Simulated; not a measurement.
# Dielectric response of SrZrO3 (001), SrO faces films, part 4 of 5

Wanted: ε of perovskite SrZrO3 (001), SrO faces by finite fields on slabs, and the band edges against the vacuum where run.

Plane-wave DFT, PBE, built-in PAW (set soft_1); PAW set soft_1 (the session's first sound run).

So far, gap on the k-mesh (eV): step 2 (relaxing the slab, 12 atoms, units 2) 3.16; step 11 (single point, 17 atoms, units 3, field -0.1 V/Å) 3.04; step 13 (relaxing the slab, 27 atoms, units 5) 3.28; step 14 (single point, 27 atoms, units 5, field 0.1 V/Å) 2.87; step 15 (atoms held, 27 atoms, units 5, field -0.1 V/Å) 2.87.

### Step 16. Response with the atoms held, 27 atoms, units 5

This step: plane-wave DFT, PBE, built-in PAW (set soft_1); response to a field along the normal, atoms held; PAW set soft_1.

Local field over the applied field, running mean. From the potentials at -0.1 and 0.1 V/Å; running mean over 4.1 Å, taken twice. Table of local field over applied field by z:

| z (Å) | local field over applied field |
| --- | --- |
| 4 | 0.575 |
| 6 | 0.827 |
| 8 | 0.510 |
| 10 | 0.265 |
| 12 | 0.212 |
| 14 | 0.218 |
| 16 | 0.219 |
| 18 | 0.220 |
| 20 | 0.220 |
| 22 | 0.219 |
| 24 | 0.219 |
| 26 | 0.214 |
| 28 | 0.236 |
| 30 | 0.430 |
| 32 | 0.760 |
| 34 | 0.811 |

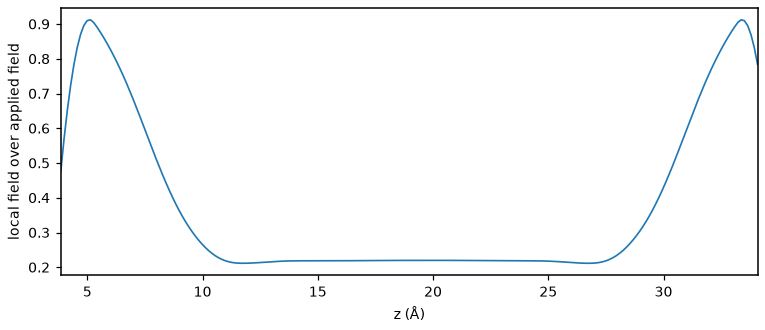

Local field over applied field, plotted against z.

The induced dipole is that of a conductor 18.59 Å thick.

### Step 17. Relaxing in the field, 27 atoms, units 5, field 0.03 V/Å

This step: plane-wave DFT, PBE, built-in PAW (set soft_1); PAW set soft_1.

The same pair of relaxations in the field for this thickness.

input.yaml reads:

```yaml
crystal:
  lattice:
    - [4.1, 0.0, 0.0]
    - [0.0, 4.1, 0.0]
    - [0.0, 0.0, 38.5]
  atoms:
    - { symbol: Sr, position: [0.0, 0.0, 0.2336716264] }
    - { symbol: O, position: [0.5, 0.5, 0.2265126038] }
    - { symbol: Zr, position: [0.5, 0.5, 0.2799171561] }
    - { symbol: O, position: [0.0, 0.5, 0.28119036] }
    - { symbol: O, position: [0.5, 0.0, 0.28119036] }
    - { symbol: Sr, position: [0.0, 0.0, 0.337603042] }
    - { symbol: O, position: [0.5, 0.5, 0.3360820266] }
    - { symbol: Zr, position: [0.5, 0.5, 0.3904622566] }
    - { symbol: O, position: [0.0, 0.5, 0.3906722062] }
    - { symbol: O, position: [0.5, 0.0, 0.3906722062] }
    - { symbol: Sr, position: [0.0, 0.0, 0.4455920382] }
    - { symbol: O, position: [0.5, 0.5, 0.4453574917] }
    - { symbol: Zr, position: [0.5, 0.5, 0.4999999955] }
    - { symbol: O, position: [0.0, 0.5, 0.499999992] }
    - { symbol: O, position: [0.5, 0.0, 0.499999992] }
    - { symbol: Sr, position: [0.0, 0.0, 0.5544079616] }
    - { symbol: O, position: [0.5, 0.5, 0.5546424997] }
    - { symbol: Zr, position: [0.5, 0.5, 0.6095377394] }
    - { symbol: O, position: [0.0, 0.5, 0.6093277853] }
    - { symbol: O, position: [0.5, 0.0, 0.6093277853] }
    - { symbol: Sr, position: [0.0, 0.0, 0.6623969556] }
    - { symbol: O, position: [0.5, 0.5, 0.6639179744] }
    - { symbol: Zr, position: [0.5, 0.5, 0.7200828501] }
    - { symbol: O, position: [0.0, 0.5, 0.7188096538] }
    - { symbol: O, position: [0.5, 0.0, 0.7188096538] }
    - { symbol: Sr, position: [0.0, 0.0, 0.7663283819] }
    - { symbol: O, position: [0.5, 0.5, 0.7734874059] }
kpoints:
  mp_grid: { grid: [6, 6, 1] }
hamiltonian:
  xc: pbe
  pseudopotentials: { kind: paw, paw: { folder: soft_1 } }
scf:
  occupations: { method: fixed }
  convergence: { dr2_threshold: 1.0e-10 }
efield:
  axis: 3
  dipole_correction: true
  ramp_position: 0.97
  ramp_width: 0.06
  amplitude: 0.03
relax:
  f_tol: 0.0006
  max_steps: 70
output:
  write_potential: true
  write_density: true
  volumetric_format: npy
```

On the command line:

```
$ dft run input.yaml --threads 4 --pin off --max-ram 8192MiB --backend cpu --events-out ev --progress --plain --runs-dir out
```

Numbers of over 12 decimals in the logs are rounded to 6 here.

Log:

```text
[...]
Crystal: 27 atoms, lattice volume = 647.185 Å³
Basis set: ecut = 420 eV, 12617 PW (Γ), exchange–correlation on 60×60×540 points (8 copies of the dense FFT grid, shifted against one another)
Bands: 135, of which v1, the nominal top of the filled ones, is band 108 counted from 1 (107 counted from 0)
Symmetry: 8 space group operations
k-points: 10 of 36
[...]
- { symbol: Zr, position: [0.5, 0.5, 0.609550] }
[...]
- { symbol: Sr, position: [0, 0.0, 0.662450] }
    - { symbol: O, position: [0.5, 0.5, 0.663916] }
    - { symbol: Zr, position: [0.5, 0.5, 0.720100] }
    - { symbol: O, position: [0, 0.5, 0.718797] }
    - { symbol: O, position: [0.5, 0.0, 0.718797] }
    - { symbol: Sr, position: [0, 0.0, 0.766390] }
    - { symbol: O, position: [0.5, 0.5, 0.773484] }
[key lines of the parts left out:]
SCF converged after 5 iterations
Free energy (F): -51308.933436 eV
Fermi energy:    3.641181 eV
Dipole field:    D = 0.018661 V/Å  (p = 0.066743 e·Å, saw-weighted, corrected)
```

Elapsed: 63 s, on 4 threads of AMD EPYC 9B45 (Zen 5), shared host; peak memory 2.1 GiB; 4.1 min of CPU time.

No atom moved by 0.005 Å in the relaxation.

The relaxation took 8 steps and lowered the energy by 2.2e-4 eV; the largest force on the free atoms ends at 3.9e-4 eV/Å.

The dipole is 0.0667 e·Å, and the gap on the mesh 3.260 eV.

### Step 18. Relaxing in the field, 27 atoms, units 5, field -0.03 V/Å

The opposite sign, again from the field-free geometry; the difference of the two cancels what relaxes without a field.

input.yaml, as its differences from that of step 17:

```diff
@@ -46,3 +46,3 @@
   ramp_width: 0.06
-  amplitude: 0.03
+  amplitude: -0.03
 relax:
```

Log:

```text
[...]
Crystal: 27 atoms, lattice volume = 647.185 Å³
Basis set: ecut = 420 eV, 12617 PW (Γ), exchange–correlation on 60×60×540 points (8 copies of the dense FFT grid, shifted against one another)
Bands: 135, of which v1, the nominal top of the filled ones, is band 108 counted from 1 (107 counted from 0)
Symmetry: 8 space group operations
k-points: 10 of 36
[...]
- { symbol: Zr, position: [0.5, 0.5, 0.609534] }
[...]
- { symbol: Sr, position: [0, 0.0, 0.662353] }
    - { symbol: O, position: [0.5, 0.5, 0.663932] }
    - { symbol: Zr, position: [0.5, 0.5, 0.720079] }
    - { symbol: O, position: [0, 0.5, 0.718838] }
    - { symbol: O, position: [0.5, 0.0, 0.718838] }
    - { symbol: Sr, position: [0, 0.0, 0.766286] }
    - { symbol: O, position: [0.5, 0.5, 0.773506] }
[key lines of the parts left out:]
SCF converged after 5 iterations
Free energy (F): -51308.933436 eV
Fermi energy:    3.641181 eV
Dipole field:    D = -0.018660 V/Å  (p = -0.066740 e·Å, saw-weighted, corrected)
```

The job ended after 63 s (4 threads; peak memory 2.1 GiB).

No atom moved by 0.005 Å in the relaxation.

The relaxation took 8 steps and lowered the energy by 2.2e-4 eV; the largest force on the free atoms ends at 3.8e-4 eV/Å.

The dipole is -0.0667 e·Å, and the gap on the mesh 3.260 eV.

### Step 19. Response with the atoms relaxed, 27 atoms, units 5

This step: plane-wave DFT, PBE, built-in PAW (set soft_1); response to a field along the normal, atoms relaxed; PAW set soft_1.

Numbers from this step:

| Quantity | Value |
| --- | --- |
| equivalent conductor thickness p/(ε₀AE) | 23.95 Å |
| inner field over outer field | -0.02080 |

Local field over the applied field, running mean. From the potentials at -0.03 and 0.03 V/Å; running mean over 4.1 Å, taken twice. The local field over applied field by z:

| z (Å) | local field over applied field |
| --- | --- |
| 4 | 0.690 |
| 6 | 0.793 |
| 8 | 0.375 |
| 10 | 0.0538 |
| 12 | -0.0116 |
| 14 | -0.00963 |
| 16 | -0.0221 |
| 18 | -0.0205 |
| 20 | -0.0226 |
| 22 | -0.0230 |
| 24 | -0.0113 |
| 26 | -0.0200 |
| 28 | 0.0247 |
| 30 | 0.257 |
| 32 | 0.697 |
| 34 | 0.879 |

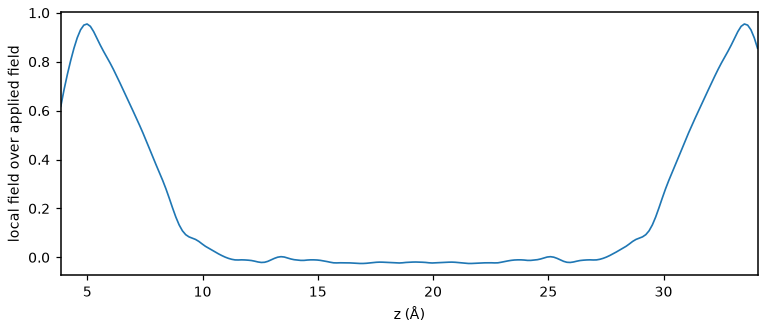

Local field over applied field against z.

The induced dipole is that of a conductor 23.95 Å thick.

### Step 20. Electronic ε from the series

This step: plane-wave DFT, PBE, built-in PAW (set soft_1); permittivity from the thickness series, atoms held; PAW set soft_1.

Each added layer adds t(1 − 1/ε) to the dipole term, so the slope against thickness gives ε without a choice of where the film ends.

This step gave:

| Property | Result |
| --- | --- |
| slope | 0.7757 |
| intercept of the fit | 2.253 Å |
| ε of the interior | 4.458 |

Equivalent conductor thickness against distance between the outer atoms:

| distance between the outer atoms (Å) | equivalent conductor thickness (Å) |
| --- | --- |
| 8.43 | 8.80 |
| 12.64 | 12.0 |
| 21.06 | 18.6 |

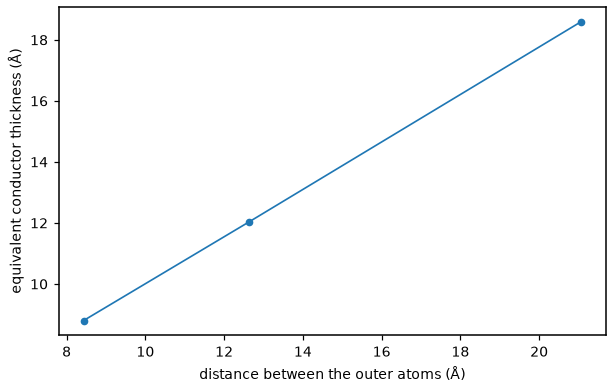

Equivalent conductor thickness against distance between the outer atoms.

By hand, from the thinnest and the thickest film: slope = (18.592 − 8.804) / (21.059 − 8.433) = 0.775, so ε = 1/(1 − 0.775) = 4.45.

### Step 21. Static ε from the series

This step: plane-wave DFT, PBE, built-in PAW (set soft_1); permittivity from the thickness series, atoms relaxed; PAW set soft_1.

The same fit for the relaxed films. The nearer its slope lies to 1, the more ε hangs on small errors.

Numbers from this step:

- slope: 1.016
- intercept of the fit: 2.548 Å

Table of equivalent conductor thickness by distance between the outer atoms:

| distance between the outer atoms (Å) | equivalent conductor thickness (Å) |
| --- | --- |
| 8.43 | 11.1 |
| 21.06 | 23.9 |

### Step 22. The bulk crystal

This step: plane-wave DFT, PBE, built-in PAW (set soft_1); PAW set soft_1.

System of this step: perovskite SrZrO3. It takes space group Pm-3m (No. 221, cubic). Conventional cell: a = 4.100 Å, b = 4.100 Å, c = 4.100 Å, α = 90.00°, β = 90.00°, γ = 90.00°. Nearest to Sr lie 12 O at 2.90 Å. Zr has 6 O at 2.05 Å nearest. Nearest to O lie 2 Zr at 2.05 Å and 4 Sr at 2.90 Å. Farther neighbours and most contacts between anions are not listed.

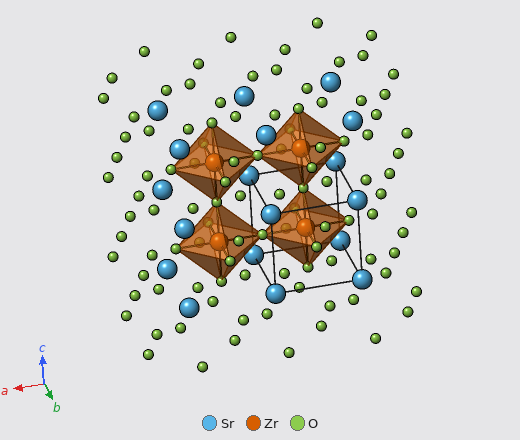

The cell of this step (strontium blue, zirconium orange, oxygen green). 2×1×2 cells are drawn. Some periodic images of atoms are drawn too.

Band edges are better read in the bulk than in a thin slab, where confinement and surface states shift them. The bulk run gives them against its mean potential.

input.yaml reads:

```yaml
crystal:
  lattice:
    - [4.1, 0.0, 0.0]
    - [0.0, 4.1, 0.0]
    - [0.0, 0.0, 4.1]
  atoms:
    - { symbol: Sr, position: [0.0, 0.0, 0.0] }
    - { symbol: Zr, position: [0.5, 0.5, 0.5] }
    - { symbol: O, position: [0.5, 0.5, 0.0] }
    - { symbol: O, position: [0.0, 0.5, 0.5] }
    - { symbol: O, position: [0.5, 0.0, 0.5] }
kpoints:
  mp_grid: { grid: [8, 8, 8] }
  band_path: { path: [VBM, CBM], npoints: 1 }
hamiltonian:
  xc: pbe
  pseudopotentials: { kind: paw, paw: { folder: soft_1 } }
scf:
  occupations: { method: fixed }
  convergence: { dr2_threshold: 1.0e-09 }
output:
  eigenvalues: true
checkpoint:
  write: bulk.run
  compress: false
  write_wavefunctions: false
```

Log:

```text
[...]
Crystal: 5 atoms, lattice volume = 68.921 Å³
Basis set: ecut = 420 eV, 1357 PW (Γ)
Bands: 25, of which v1, the nominal top of the filled ones, is band 20 counted from 1 (19 counted from 0)
Symmetry: 48 space group operations
[...]
k-points: 35 of 512
[...]
SCF iter   1: F=—  HF=-9439.186957 eV  |F-HF|=—  |Δ(HF+E_count)|=         —  Δρ=5.04e-2  dr2=1.26e0  ethr=3.10e-3  ⟨swp⟩=5.4  Hψ=4054  notcnv=0  defer=79
[...]
SCF iter   9: F=-9439.119293 eV  HF=-9439.119293 eV  |F-HF|=1.67e-10  |Δ(HF+E_count)|=   1.38e-8  Δρ=7.67e-7  dr2=4.97e-10  ethr=2.50e-12  ⟨swp⟩=12.3  Hψ=4580  notcnv=0
SCF 1 converged in 9 iterations: F = -9439.119293 eV  dr2 = 4.97e-10
[...]
SCF converged after 9 iterations
Free energy (F): -9439.119293 eV
[...]
Internal energy: -9439.119293 eV  (E = F + TS)
E sigma→0 (E₀):  -9439.119293 eV
Fermi energy:    9.462921 eV
[...]
--- Band table (eV; the first three rows and the last of 35) ---
  k-point 0: bands = [... 16 lower, 8.4161, 9.2358, 9.2358, 9.2358, 12.9117, 12.9117, 12.9117, 14.2977, ... 1 higher]
  k-point 1: bands = [... 16 lower, 8.3051, 8.7139, 9.1977, 9.1977, 12.9693, 13.2853, 13.2853, 14.6216, ... 1 higher]
  k-point 2: bands = [... 16 lower, 7.9366, 8.0597, 9.1438, 9.1438, 13.1207, 14.1691, 14.1691, 15.1869, ... 1 higher]
  k-point 34: bands = [... 16 lower, 5.9823, 9.4629, 9.4629, 9.4629, 15.7206, 15.7206, 15.7206, 17.0424, ... 1 higher]
```

Wall time 0.94 s (4 threads); peak memory 0.43 GiB.

This step gave:

- gap on the k-mesh: 3.449 eV
- gap along the path: 3.449 eV
- smallest direct gap along the path: 3.676 eV
- gap, the smaller of path and mesh: 3.449 eV

The gap is 3.45 eV.

### Step 23. Band edges against the vacuum, levels PBE

This step: plane-wave DFT, PBE, built-in PAW (set soft_1); band edges against the vacuum, bulk levels by PBE; PAW set soft_1.

System of this step: SrZrO3 (001), SrO faces, 5 units. The cell holds 27 atoms: 6 Sr, 16 O and 5 Zr. Cell: a = 4.100 Å, b = 4.100 Å, c = 38.500 Å, α = 90.0°, β = 90.0°, γ = 90.0°. It derives from SrZrO3 (perovskite SrZrO3). Vacuum lies along c.

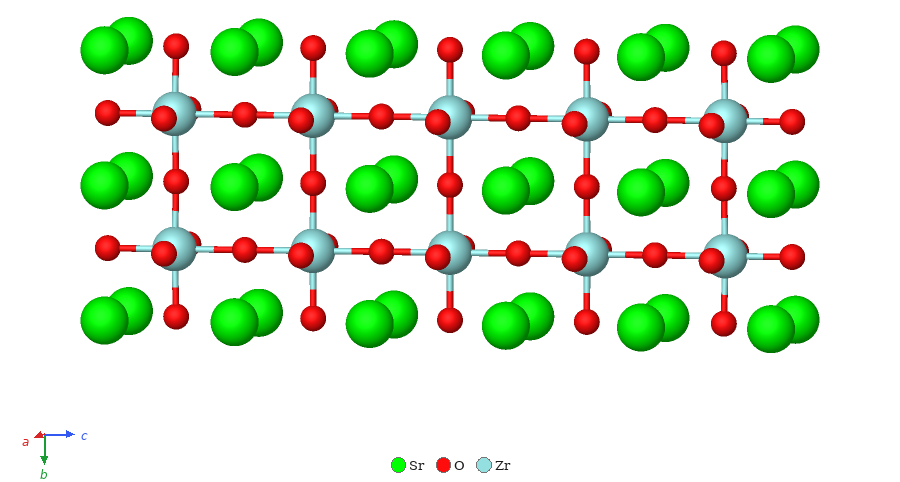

The cell of this step (strontium green, oxygen red, zirconium light teal). 1×2×1 cells are drawn. Some periodic images of atoms are drawn too.

The averaged potential in the middle of the thickest slab ties the bulk's levels to the vacuum level.

align.yaml reads:

```yaml
surface:
  bulk: { run: bulk.run }
  slab: { run: rel5.run, axis: 3 }
  face: plus
  period: 4.1
```

On the command line:

```
$ dft align-bands align.yaml -- --threads 4 --pin off
```

Log:

```text
plus face
ionisation energy 4.251 eV
electron affinity 0.803 eV
  bulk: levels by pbe on the potential of pbe; from 17.20 to 21.30 Å its average varies by 0.3718 eV and climbs by -0.0000; the bulk's density to 2.60 % (its layers are strained against the bulk's: take a thicker slab or side, or run the bulk at their strain); the bulk's run parts from the cell's at basis.xc_grid
  vacuum: slopes by 0.0000 eV/Å; line-up 10.2137 eV
  the slab's own level stands -0.233 eV from the bulk's
  of the slab's run: its band edges are its mesh's, and a band can turn off it. A run with kpoints.band_path: { path: [VBM, CBM], npoints: 1 } finds the zone's; about 19.250 Å the layers repeat after 4.2065 Å and not after the period of 4.1000 Å: give that distance, and run the bulk at this side's strain, or take a thicker slab or side; the potential's macroscopic average varies by 0.3718 eV from 17.200 to 21.300 Å, more than 0.03 eV: the crystal is too thin there to have an interior, or the window reaches out of it, or the period is not the layers'
```

Wall time 0.04 s (4 threads).

This step gave:

* ionisation energy: 4.251 eV
* electron affinity: 0.8027 eV
* slab level shift: -0.2332 eV

Check by hand: ionisation energy less affinity, 4.25 − (0.80) = 3.45 eV, is the bulk gap at this level.

The program warns that the averaged potential varies by 0.37 eV in the slab's middle, which these edges carry as an error.

### Step 24. The bulk with HSE06

This step: plane-wave DFT, HSE06, built-in PAW (set soft_1); PAW set soft_1.

System of this step: perovskite SrZrO3. Symmetry: Pm-3m, No. 221, cubic system. The conventional cell has a = 4.100 Å, b = 4.100 Å, c = 4.100 Å, α = 90.00°, β = 90.00°, γ = 90.00°. Nearest to Sr lie 12 O at 2.90 Å. Zr has 6 O at 2.05 Å nearest. O has 2 Zr at 2.05 Å and 4 Sr at 2.90 Å nearest. Farther neighbours and most contacts between anions are not listed.

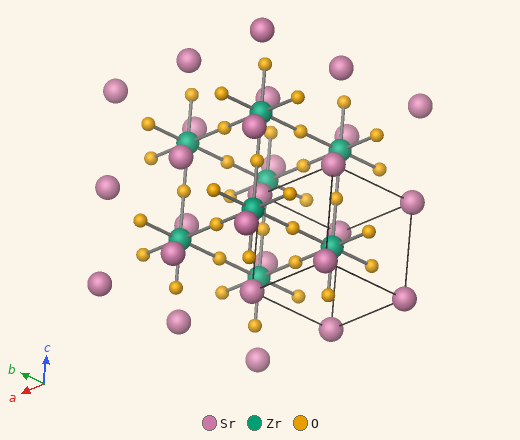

The cell of this step (strontium pink, zirconium teal, oxygen orange). 2×2×2 cells are drawn. Some periodic images of atoms are drawn too.

A hybrid functional removes part of the gap error, and is affordable in the small bulk cell.

input.yaml, the sections that differ from step 22:

```yaml
kpoints:
  mp_grid: { grid: [6, 6, 6] }
hamiltonian:
  xc: hse06
  pseudopotentials: { kind: paw, paw: { folder: soft_1 } }
scf:
  occupations: { method: fixed }
  convergence: { dr2_threshold: 1.0e-08 }
checkpoint:
  write: bulk-hse.run
  compress: false
  write_wavefunctions: false
# crystal, output: as in step 22
```

On the command line:

```
$ dft run input.yaml --threads 4 --pin off --max-ram 8192MiB --backend cpu --events-out ev --progress --plain --runs-dir out
```

Log:

```text
[...]
davidson cushion auto → on  (no smearing: the cushion is to keep the highest requested band from converging to the state above it; pin scf.eigensolver.cushion to override)
Crystal: 5 atoms, lattice volume = 68.921 Å³
Basis set: ecut = 420 eV, 1357 PW (Γ)
Bands: 25, of which v1, the nominal top of the filled ones, is band 20 counted from 1 (19 counted from 0)
Symmetry: 48 space group operations
[...]
k-points: 20 of 216
[...]
SCF iter   1: F=—  HF=-9439.029926 eV  |F-HF|=—  |Δ(HF+E_count)|=         —  Δρ=4.78e-2  dr2=1.10e0  ethr=1.00e-1  ⟨swp⟩=6.3  Hψ=1603  notcnv=0
[...]
SCF iter   5: F=-9439.121936 eV  HF=-9439.122646 eV  |F-HF|=7.10e-4  |Δ(HF+E_count)|=   1.74e-3  Δρ=1.06e-3  dr2=8.66e-4  ethr=1.57e-5  ⟨swp⟩=4.1  Hψ=1473  notcnv=0
SCF 1 stopped early in 5 iterations: F = -9439.121936 eV  dr2 = 8.66e-4
[...]
Exchange kernel: α = 0.2500, screened, ω = 0.2079 Å⁻¹, Wigner–Seitz truncation, v(0) = 1046.8248 eV·Å³, q-mesh 6×6×6, nearest image of the exchange supercell L = 24.60 Å, pair-density grid 20×20×20, without the augmentation charges, whose exchange is taken in its separable form by FFT convolution over the k-point mesh (sized by the pseudopotential files, 30×30×30 at the most), smooth part of the exact exchange by density-matrix convolution
Frozen-core exchange: fock
SCF iter   1: F=—  HF=-9443.740446 eV  |F-HF|=—  |Δ(HF+E_count)|=         —  Δρ=1.03e-2  dr2=1.11e-1  ethr=2.17e-5  ⟨swp⟩=6.0  Hψ=2187  notcnv=0
[...]
SCF iter   6: F=-9443.720313 eV  HF=-9443.720320 eV  |F-HF|=6.54e-6  |Δ(HF+E_count)|=   2.48e-4  Δρ=1.12e-4  dr2=8.70e-6  ethr=1.28e-8  ⟨swp⟩=5.0  Hψ=2044  notcnv=0
SCF 2 stopped early in 6 iterations: F = -9443.720313 eV  dr2 = 8.70e-6
[...]
hybrid outer 1: dexx = +2.072e-2 eV, tail = 4.23e-5 eV
[...]
Frozen-core exchange: fock
SCF iter   1: F=—  HF=-9443.720144 eV  |F-HF|=—  |Δ(HF+E_count)|=         —  Δρ=5.02e-5  dr2=9.59e-7  ethr=5.28e-7  ⟨swp⟩=3.0  Hψ=1135  notcnv=0
[...]
SCF iter   5: F=-9443.720144 eV  HF=-9443.720144 eV  |F-HF|=1.49e-10  |Δ(HF+E_count)|=   3.47e-9  Δρ=4.87e-7  dr2=3.78e-10  ethr=1.00e-12  ⟨swp⟩=3.3  Hψ=2491  notcnv=0
eigensolver tolerance schedule: the retry pair's looser diagonalisation over-reported the residual by 0.10 of it (diagonalisation noise at 0.10 of the residual, at the tolerance the schedule requests for it); recorded, not acted on — ethr = c·dr2/N_el stays at c = 1.0e-1
SCF 3 converged in 5 iterations: F = -9443.720144 eV  dr2 = 3.78e-10
hybrid outer 2: dexx = +6.297e-7 eV, tail = 6.17e-9 eV, Δε = 4.28e-3 eV (about 6.90e-5 eV left of the loop's levels)
hybrid SCF converged: 2 outer / 11 inner (+5 warm-up), last move |dexx| = 6.30e-7 eV, tail = 6.17e-9 eV
[...]
Free energy (F): -9443.720144 eV
Frozen-core exchange: fock
[...]
Internal energy: -9443.720144 eV  (E = F + TS)
E sigma→0 (E₀):  -9443.720144 eV
Fermi energy:    8.431452 eV
[...]
--- Band table (eV; the first three rows and the last of 20) ---
  k-point 0: bands = [... 16 lower, 7.2910, 8.0816, 8.0816, 8.0816, 13.3918, 13.3918, 13.3918, 14.7832, ... 1 higher]
  k-point 1: bands = [... 16 lower, 7.1093, 7.2414, 8.0171, 8.0171, 13.4991, 14.0485, 14.0485, 15.3253, ... 1 higher]
  k-point 2: bands = [... 16 lower, 6.5847, 6.7800, 7.9465, 7.9465, 13.7459, 15.4353, 15.4353, 16.1763, ... 1 higher]
  k-point 19: bands = [... 16 lower, 4.6414, 8.4315, 8.4315, 8.4315, 16.3359, 16.3359, 16.3359, 17.9154, ... 1 higher]
```

It took 8.6 s on 4 threads; peak memory 2.9 GiB; 30 s of CPU time.

This step gave:

* gap on the k-mesh: 4.960 eV

The gap is 4.96 eV.

[end of part 4 of 5]

[Logs are printed without paths, hosts, clocks, repeated set-up lines and the standing remarks that a program may print on its own settings, such as how far it seeks lower states.]

[Hosts, paths, dates, database ids (printed as entryN), source tags and the programs' standing remarks are cut or masked in the printed files.]

[Maps of the electrostatic potential energy from the program leave out the sawtooth potential of an applied field or a dipole correction, so their vacuum need not be flat; planar profiles and work functions include it.]
